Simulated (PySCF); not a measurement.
# CoH4S4: ligand-field states

Aim: compute the ligand-field states of CoH4S4.

Programs: PySCF 2.14.0, with routines of our own; each step states its level. All values are computed. Atoms count from 0.

## Step 1: The system as given

9 atoms, charge 0, states of the metal's open shell are computed; geometry from: model geometry, bond lengths from ionic radii.

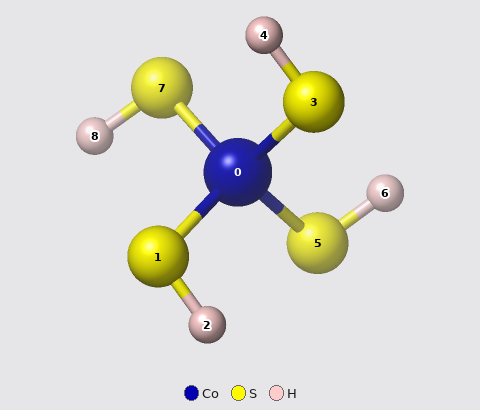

The starting geometry (cobalt blue, sulfur yellow, hydrogen pink); sticks join atoms by distance alone.

## Step 2: Ligand-field states: state-averaged CASSCF

What the job is given:

```
{"job": {"kind": "lf", "basis": {"metal": "x2c-TZVPall", "ligand": "x2c-SVPall"}, "nevpt": true}, "charge": 0, "metal": "Co", "open_shell": "d5"}
Co     0.000000     0.000000     0.000000
S      1.241303     1.241303     1.241303
H      0.452260     2.319021     1.385641
S     -1.241303    -1.241303     1.241303
H     -0.452260    -2.319021     1.385641
S     -1.241303     1.241303    -1.241303
H     -2.319021     0.452260    -1.385641
S      1.241303    -1.241303    -1.241303
H      2.319021    -0.452260    -1.385641
```

With the program's defaults for keys left out, this is: state-averaged CASSCF of the metal d shell, SC-NEVPT2 on the averaged canonical orbitals, state-interaction spin-orbit coupling.

The run is started by

```bash
$ OMP_NUM_THREADS=1 python lf_run.py task.json out
```

One launch serves the whole session: the jobs run in the order shown.

Output:

```text
basis functions 140, electrons 95, active (5e, 5o)
stage 1: DIIS on the effective Fock matrix, level shift 0.30
cycle   1  E = -2977.7716377898  dE = -2.978e+03  max|g| = 3.783e+00
cycle   2  E = -2982.8045985015  dE = -5.033e+00  max|g| = 2.121e+00
cycle   3  E = -2984.6608891662  dE = -1.856e+00  max|g| = 2.279e+00
cycle   4  E = -2986.6825766218  dE = -2.022e+00  max|g| = 6.440e-01
cycle   5  E = -2986.9614337423  dE = -2.789e-01  max|g| = 2.973e-01
cycle   6  E = -2985.1360220234  dE =  1.825e+00  max|g| = 1.306e+00
cycle   7  E = -2986.0540535963  dE = -9.180e-01  max|g| = 1.046e+00
cycle   8  E = -2985.4340882588  dE =  6.200e-01  max|g| = 1.376e+00
cycle   9  E = -2986.2338862728  dE = -7.998e-01  max|g| = 1.055e+00
cycle  10  E = -2985.1077403899  dE =  1.126e+00  max|g| = 1.534e+00
cycle  11  E = -2986.1233937413  dE = -1.016e+00  max|g| = 1.142e+00
...
cycle  32  E = -2987.7825085960  dE = -2.144e-05  max|g| = 1.127e-03
cycle  33  E = -2987.7825219741  dE = -1.338e-05  max|g| = 6.214e-04
cycle  34  E = -2987.7825239390  dE = -1.965e-06  max|g| = 2.647e-04
cycle  35  E = -2987.7825246425  dE = -7.035e-07  max|g| = 1.422e-04
cycle  36  E = -2987.7825248176  dE = -1.751e-07  max|g| = 9.932e-05
cycle  37  E = -2987.7825249283  dE = -1.107e-07  max|g| = 4.418e-05
cycle  38  E = -2987.7825249531  dE = -2.477e-08  max|g| = 2.762e-05
cycle  39  E = -2987.7825249608  dE = -7.689e-09  max|g| = 1.553e-05
cycle  40  E = -2987.7825249619  dE = -1.119e-09  max|g| = 3.341e-05
cycle  41  E = -2987.7825249629  dE = -1.041e-09  max|g| = 1.402e-05
cycle  42  E = -2987.7825249635  dE = -5.921e-10  max|g| = 4.906e-06
converged average energy = -2987.7825249635

 mult deg   label        CASSCF/cm-1   NEVPT2/cm-1
   2   2   2E                  0.0           0.0
   2   1   2B             -51716.1       16824.2
   4   1   4A             -72490.7       19769.5
   2   1   2B             -57395.4       30398.8
   2   1   2B             -65164.2       37040.0
   4   2   4E             -68374.8       38034.4
   4   2   4E             -74554.1       40895.5
   2   2   2E             -57676.3       40962.7
   2   1   2A             -57767.0       41645.2
   2   1   2B             -68775.6       42250.1
   2   1   2A             -63023.3       42362.5
   6   1   6A             -94750.1       42474.6
   2   2   2E             -56410.3       42713.8
   4   1   4B             -72051.4       43914.8
   2   1   2B             -62349.0       44246.0
   4   2   4E             -66296.5       44670.8
   2   1   2A             -62401.9       45409.9
   4   1   4A             -76338.6       46157.6
   2   2   2E             -65544.5       47250.1
   2   2   2E             -63603.6       47950.8
   2   1   2A             -65883.8       48040.3
   2   2   2E             -52033.5       49009.1
   2   2   2E             -59867.0       49670.4
   2   1   2A             -63698.4       49790.2
   2   1   2A             -67871.3       49936.2
   4   2   4E             -77653.0       50253.9
   2   2   2E             -62759.2       50310.4
   2   1   2B             -63623.4       51209.4
   2   1   2B              -5121.6       51275.9
   4   1   4B             -78055.1       51530.1
   4   1   4B             -71519.3       52094.5
   2   1   2A             -58653.8       52715.4
   2   1   2B             -67096.8       54508.3
   2   2   2E             -67975.1       54964.3
   2   1   2B             -59655.7       55369.4
   4   1   4A             -74596.1       56557.7
   4   1   4B             -65712.6       56665.0
   4   1   4A             -64600.6       56869.8
   2   1   2A             -49530.0       59580.0
   2   2   2E             -47656.4       59754.0
   2   2   2E             -53228.0       60332.5
   2   2   2E             -49604.8       60381.0
   2   1   2A             -50245.6       61408.6
   2   2   2E             -45780.1       61638.6
   2   1   2B             -46245.0       61811.3
   2   1   2B             -57953.1       62265.1
   2   1   2A             -55505.6       62798.3
   2   1   2B             -51165.2       63250.9
   2   1   2A             -44193.4       63402.0
   2   1   2B             -54971.6       63556.8
   4   1   4B             -50418.0       64329.6
   2   1   2A             -41809.8       64342.3
   4   1   4A             -66414.0       65385.0
   2   1   2B             -45030.5       65766.4
   4   2   4E             -56492.5       66644.0
   2   1   2B             -18169.8       68391.5
   2   1   2A             -11921.3       70138.2
   2   2   2E             -26060.6       70703.7
   2   1   2B             -36004.1       71757.6
   2   1   2A             -52856.0       73664.1

spin-orbit levels / cm-1
      0.00  x2  2E 1.00
     69.53  x2  2E 1.00
  16854.98  x2  2B 1.00
  19793.61  x2  4A 1.00
  19795.68  x2  4A 1.00
  30413.52  x2  2B 1.00
  37056.25  x2  2B 1.00
  37974.63  x2  4E 0.99
  38030.32  x2  4E 1.00
  38066.90  x2  4E 1.00
  38092.60  x2  4E 0.99
  40645.97  x2  2E 0.52 4E 0.44
  40730.23  x2  4E 0.78 2E 0.18 6A 0.03
  40796.69  x2  4E 0.92 6A 0.07
  40897.91  x2  4E 0.94 2E 0.03
  41007.98  x2  4E 0.56 2E 0.39
  41169.61  x2  2E 0.81 4E 0.17
  41708.00  x2  2A 0.94 2E 0.04
  42232.07  x2  2B 0.94 2E 0.05
  42336.79  x2  2A 0.87 2E 0.08
  42550.79  x2  6A 0.94 4E 0.03
  42568.94  x2  6A 0.91 2E 0.04 4E 0.03
  42627.21  x2  6A 0.93 4E 0.07
  42757.06  x2  2E 0.87 2B 0.05 6A 0.04
  42799.81  x2  2E 0.88 2A 0.08
  43902.16  x2  4B 0.88 4E 0.05 2B 0.05
  43936.86  x2  4B 0.96
  44284.94  x2  2B 0.90 4B 0.06
  44715.37  x2  4E 0.97
  44723.97  x2  4E 0.98
```

Wall time 18 s (1 thread of Arm Neoverse V1, shared host); peak memory 0.33 GiB.

Warnings kept with the result: an active orbital is not mainly the metal shell.

An active orbital is only 50 % metal, under the run's own bar for a metal shell, so levels, ζ, ground spin and magnetism of this run may not be those of the metal's shell and are not read here.

## Step 3: Ligand-field states: state-averaged CASSCF (angle to the S4 axis at 45°)

What the job is given:

```
{"job": {"kind": "lf", "basis": {"metal": "x2c-TZVPall", "ligand": "x2c-SVPall"}, "nevpt": true, "reuse": true}, "charge": 0, "metal": "Co", "open_shell": "d5"}
Co     0.000000     0.000000     0.000000
S      1.075000     1.075000     1.520280
H      0.266619     2.133381     1.697056
S     -1.075000    -1.075000     1.520280
H     -0.266619    -2.133381     1.697056
S     -1.075000     1.075000    -1.520280
H     -2.133381     0.266619    -1.697056
S      1.075000    -1.075000    -1.520280
H      2.133381    -0.266619    -1.697056
```

Level: state-averaged CASSCF of the metal d shell, SC-NEVPT2 on the averaged canonical orbitals, state-interaction spin-orbit coupling.

Output:

```text
basis functions 140, electrons 95, active (5e, 5o)
start from the orbitals of the previous structure
stage 1: DIIS on the effective Fock matrix, level shift 0.30
cycle   1  E = -2983.8191742958  dE = -2.984e+03  max|g| = 3.179e+00
cycle   2  E = -2986.5149103225  dE = -2.696e+00  max|g| = 6.134e-01
cycle   3  E = -2986.4669985168  dE =  4.791e-02  max|g| = 1.287e+00
cycle   4  E = -2987.0429064611  dE = -5.759e-01  max|g| = 4.158e-01
cycle   5  E = -2986.7782763139  dE =  2.646e-01  max|g| = 7.126e-01
cycle   6  E = -2986.3776020690  dE =  4.007e-01  max|g| = 9.783e-01
cycle   7  E = -2985.8707799718  dE =  5.068e-01  max|g| = 1.206e+00
cycle   8  E = -2985.4192813574  dE =  4.515e-01  max|g| = 1.396e+00
cycle   9  E = -2985.0672505387  dE =  3.520e-01  max|g| = 1.464e+00
cycle  10  E = -2984.8982850155  dE =  1.690e-01  max|g| = 1.521e+00
...
cycle  32  E = -2987.7465890955  dE = -1.213e-03  max|g| = 1.327e-02
cycle  33  E = -2987.7471655672  dE = -5.765e-04  max|g| = 1.009e-02
cycle  34  E = -2987.7473735205  dE = -2.080e-04  max|g| = 4.057e-03
cycle  35  E = -2987.7474078643  dE = -3.434e-05  max|g| = 1.115e-03
cycle  36  E = -2987.7474152125  dE = -7.348e-06  max|g| = 6.449e-04
cycle  37  E = -2987.7474173322  dE = -2.120e-06  max|g| = 3.445e-04
cycle  38  E = -2987.7474178771  dE = -5.449e-07  max|g| = 1.336e-04
cycle  39  E = -2987.7474179656  dE = -8.846e-08  max|g| = 6.672e-05
cycle  40  E = -2987.7474179852  dE = -1.958e-08  max|g| = 4.059e-05
cycle  41  E = -2987.7474179928  dE = -7.676e-09  max|g| = 1.934e-05
cycle  42  E = -2987.7474179953  dE = -2.445e-09  max|g| = 8.542e-06
converged average energy = -2987.7474179953

 mult deg   label        CASSCF/cm-1   NEVPT2/cm-1
   2   1   2A                  0.0           0.0
   2   1   2B             -30064.1       96450.0
   2   1   2B             -53260.4      127229.1
   4   2   4E             -89197.6      140799.6
   4   2   4E             -91916.8      145884.5
   2   2   2E             -83742.6      147202.6
   2   1   2B             -80292.4      150073.4
   2   2   2E             -76138.4      151175.3
   2   2   2E             -70849.9      155936.0
   2   2   2E             -18012.5      158738.1
   2   1   2B             -40259.2      160370.9
   2   2   2E             -77657.0      162894.2
   2   1   2B             -79746.8      164257.8
   4   1   4A             -95959.9      165525.0
   2   2   2E             -80682.9      166747.2
   2   1   2A             -69057.3      169525.7
   2   1   2B             -90884.9      170041.5
   4   2   4E            -104864.4      173548.3
   2   1   2A             -53687.7      173984.2
   6   1   6A            -118655.6      174983.8
   2   2   2E             -53357.8      176342.0
   2   2   2E             -96045.4      179954.7
   2   2   2E             -58234.7      180071.2
   2   1   2A             -66973.9      180803.9
   2   1   2A             -85589.3      181522.8
   4   1   4B            -106007.5      181763.6
   2   2   2E             -33034.6      183151.6
   2   1   2A             -89080.8      183816.3
   4   1   4A            -101865.7      185001.2
   2   2   2E             -87491.5      185380.6
   2   2   2E             -38114.0      185492.4
   4   1   4B             -95089.5      187241.9
   2   1   2A             -86262.1      187376.7
   2   2   2E             -86134.1      187828.7
   2   2   2E             -41543.5      187899.3
   4   1   4A             -99123.6      188302.5
   4   2   4E             -79878.5      188889.9
   4   1   4B             -90801.5      188913.2
   4   1   4A             -89805.3      189324.8
   2   1   2A             -93704.8      189702.1
   2   1   2A             -80988.8      190030.2
   4   2   4E             -68333.2      190188.1
   2   1   2B             -84996.8      190272.7
   4   1   4B             -92306.5      190578.1
   2   1   2B             -93784.9      190719.8
   2   2   2E             -69744.6      190822.2
   2   2   2E             -56675.2      192137.5
   2   1   2A             -79277.4      192513.9
   2   1   2A             -82154.9      192721.4
   2   1   2B             -82544.6      193380.4
   2   1   2A             -90724.1      194072.5
   4   2   4E             -51793.5      195053.3
   2   1   2B             -81827.8      195639.9
   4   1   4B             -80174.3      195809.8
   2   1   2B             -62333.3      195971.4
   2   1   2B             -86174.0      196744.7
   2   2   2E             -62707.8      196931.6
   2   2   2E             -74976.0      197167.2
   4   1   4A             -90518.6      197888.5
   2   1   2B             -71246.2      199125.8

spin-orbit levels / cm-1
      0.00  x2  2A 1.00
  96446.81  x2  2B 1.00
 127216.45  x2  2B 1.00
 140693.72  x2  4E 1.00
 140755.73  x2  4E 1.00
 140821.71  x2  4E 1.00
 140892.43  x2  4E 1.00
 145808.41  x2  4E 1.00
 145839.31  x2  4E 1.00
 145881.51  x2  4E 1.00
 145939.90  x2  4E 1.00
 147179.00  x2  2E 1.00
 147215.11  x2  2E 1.00
 150057.97  x2  2B 1.00
 151160.31  x2  2E 1.00
 151175.14  x2  2E 1.00
 155907.16  x2  2E 1.00
 155950.22  x2  2E 1.00
 158699.54  x2  2E 1.00
 158746.63  x2  2E 1.00
 160376.67  x2  2B 0.99
 162782.01  x2  2E 1.00
 162974.67  x2  2E 1.00
 164249.62  x2  2B 0.99
 165498.29  x2  4A 1.00
 165501.59  x2  4A 0.99
 166669.35  x2  2E 1.00
 166816.13  x2  2E 0.99
 169519.51  x2  2A 1.00
 170021.05  x2  2B 1.00
```

It took 14 s on 1 thread of Arm Neoverse V1, shared host; peak memory 0.33 GiB.

Warnings kept with the result: an active orbital is not mainly the metal shell.

An active orbital is only 38 % metal, under the run's own bar for a metal shell, so levels, ζ, ground spin and magnetism of this run may not be those of the metal's shell and are not read here.

## Step 4: Ligand-field states: state-averaged CASSCF (angle to the S4 axis at 50°)

What the job is given:

```
{"job": {"kind": "lf", "basis": {"metal": "x2c-TZVPall", "ligand": "x2c-SVPall"}, "nevpt": true, "reuse": true}, "charge": 0, "metal": "Co", "open_shell": "d5"}
Co     0.000000     0.000000     0.000000
S      1.164602     1.164602     1.381993
H      0.366640     2.233401     1.542690
S     -1.164602    -1.164602     1.381993
H     -0.366640    -2.233401     1.542690
S     -1.164602     1.164602    -1.381993
H     -2.233401     0.366640    -1.542690
S      1.164602    -1.164602    -1.381993
H      2.233401    -0.366640    -1.542690
```

Level: state-averaged CASSCF of the metal d shell, SC-NEVPT2 on the averaged canonical orbitals, state-interaction spin-orbit coupling.

Output:

```text
basis functions 140, electrons 95, active (5e, 5o)
start from the orbitals of the previous structure
stage 1: DIIS on the effective Fock matrix, level shift 0.30
cycle   1  E = -2986.0398921159  dE = -2.986e+03  max|g| = 1.695e+00
cycle   2  E = -2986.9992909836  dE = -9.594e-01  max|g| = 5.200e-01
cycle   3  E = -2987.0102516122  dE = -1.096e-02  max|g| = 9.155e-01
cycle   4  E = -2987.4403043611  dE = -4.301e-01  max|g| = 2.533e-01
cycle   5  E = -2987.4091932449  dE =  3.111e-02  max|g| = 4.075e-01
cycle   6  E = -2986.9929459040  dE =  4.162e-01  max|g| = 7.851e-01
cycle   7  E = -2986.3370498194  dE =  6.559e-01  max|g| = 1.175e+00
cycle   8  E = -2985.7222997850  dE =  6.148e-01  max|g| = 1.300e+00
cycle   9  E = -2985.3606604157  dE =  3.616e-01  max|g| = 1.425e+00
cycle  10  E = -2985.4431173594  dE = -8.246e-02  max|g| = 1.406e+00
...
cycle  32  E = -2987.7722876341  dE = -1.279e-05  max|g| = 1.134e-03
cycle  33  E = -2987.7722914308  dE = -3.797e-06  max|g| = 3.770e-04
cycle  34  E = -2987.7722923795  dE = -9.487e-07  max|g| = 3.349e-04
cycle  35  E = -2987.7722927426  dE = -3.631e-07  max|g| = 2.222e-04
cycle  36  E = -2987.7722928476  dE = -1.050e-07  max|g| = 8.457e-05
cycle  37  E = -2987.7722928783  dE = -3.077e-08  max|g| = 6.458e-05
cycle  38  E = -2987.7722928874  dE = -9.077e-09  max|g| = 4.108e-05
cycle  39  E = -2987.7722928904  dE = -2.962e-09  max|g| = 1.385e-05
cycle  40  E = -2987.7722928912  dE = -7.958e-10  max|g| = 1.047e-05
cycle  41  E = -2987.7722928911  dE =  4.866e-11  max|g| = 2.447e-05
cycle  42  E = -2987.7722928915  dE = -4.075e-10  max|g| = 4.881e-06
converged average energy = -2987.7722928915

 mult deg   label        CASSCF/cm-1   NEVPT2/cm-1
   2   1   2B                  0.0           0.0
   2   2   2E              -4189.2       15311.7
   4   1   4A             -76139.9       41824.0
   2   1   2B             -52355.7       43706.2
   2   1   2B             -69504.9       50104.8
   2   2   2E             -60076.4       52367.0
   4   2   4E             -77618.3       54556.3
   2   2   2E             -66306.2       56037.0
   2   2   2E             -51055.9       56782.3
   4   2   4E             -73029.5       57277.2
   4   2   4E             -71018.1       57741.2
   2   1   2A             -62457.1       57902.4
   2   1   2A             -67729.9       59886.6
   2   1   2B             -60184.2       62987.2
   6   1   6A             -99504.4       63008.8
   2   1   2B             -62900.5       63618.1
   2   1   2B             -72839.9       63970.5
   2   2   2E             -69320.8       64532.0
   4   1   4B             -73418.9       64649.2
   2   1   2A             -66845.3       64764.4
   2   1   2B             -52604.4       65796.3
   2   1   2A             -64093.7       67730.5
   4   2   4E             -83145.1       71245.4
   2   1   2B             -50400.5       71270.5
   2   1   2B             -73534.1       71585.9
   2   2   2E             -66755.6       71697.2
   2   2   2E             -56936.8       71846.2
   4   1   4B             -83936.1       72440.3
   4   1   4A             -80553.2       73017.8
   2   1   2A             -14070.4       74807.3
   2   1   2A             -47599.4       74824.7
   2   1   2A             -55343.2       74851.4
   4   1   4A             -70051.5       75175.4
   4   1   4B             -76374.1       75311.4
   2   1   2A             -65608.5       75675.1
   2   1   2B             -68106.8       76046.0
   4   1   4A             -80215.2       76474.1
   2   1   2A             -72237.4       76497.7
   2   2   2E             -73654.1       76668.8
   4   1   4B             -71102.9       77221.3
   2   2   2E             -54174.0       77851.2
   2   2   2E             -64245.6       78263.3
   2   1   2B             -66475.7       78959.0
   2   1   2A             -54413.2       79607.1
   2   2   2E             -61057.9       79705.6
   2   1   2A             -60278.2       80557.8
   2   1   2A             -70738.8       80685.4
   2   2   2E             -46996.8       81239.3
   2   1   2B             -61424.9       81252.2
   4   1   4B             -58934.9       83964.0
   2   2   2E             -62332.9       84219.1
   4   2   4E             -57878.7       85633.5
   4   1   4A             -71278.5       85839.6
   2   2   2E             -38336.8       87336.0
   2   1   2B             -49454.1       87746.2
   2   1   2B             -56952.0       88352.8
   2   1   2B             -44501.2       88526.0
   2   1   2B             -43683.6       88981.9
   2   2   2E             -44593.9       89065.9
   2   1   2A             -51855.7       89263.6

spin-orbit levels / cm-1
      0.00  x2  2B 1.00
  15285.01  x2  2E 1.00
  15335.12  x2  2E 1.00
  41807.61  x2  4A 1.00
  41807.98  x2  4A 1.00
  43695.03  x2  2B 1.00
  50077.26  x2  2B 0.99
  52248.75  x2  2E 0.99
  52414.03  x2  2E 0.98
  54476.78  x2  4E 1.00
  54533.75  x2  4E 0.98
  54563.99  x2  4E 0.98
  54586.44  x2  4E 0.99
  55909.06  x2  2E 0.97
  56083.03  x2  2E 0.97
  56745.60  x2  2E 0.98
  56837.30  x2  2E 0.98
  57056.72  x2  4E 0.96 4E 0.03
  57208.03  x2  4E 0.98
  57309.87  x2  4E 0.84 4E 0.13 2A 0.03
  57336.88  x2  4E 0.76 4E 0.22
  57635.57  x2  4E 0.62 4E 0.32 2A 0.06
  57692.44  x2  4E 0.91 4E 0.06
  57808.65  x2  4E 0.98
  57919.53  x2  4E 0.97 4E 0.03
  57949.19  x2  2A 0.87 4E 0.10
  59901.96  x2  2A 0.99
  62984.06  x2  2B 0.84 6A 0.15
  63019.42  x2  6A 1.00
  63022.74  x2  6A 0.99
```

Run time: 14 s. Hardware: 1 thread of Arm Neoverse V1, shared host; peak memory 0.33 GiB.

Warnings kept with the result: an active orbital is not mainly the metal shell.

An active orbital is only 48 % metal, under the run's own bar for a metal shell, so levels, ζ, ground spin and magnetism of this run may not be those of the metal's shell and are not read here.

(Continued in part 2 of 3.)
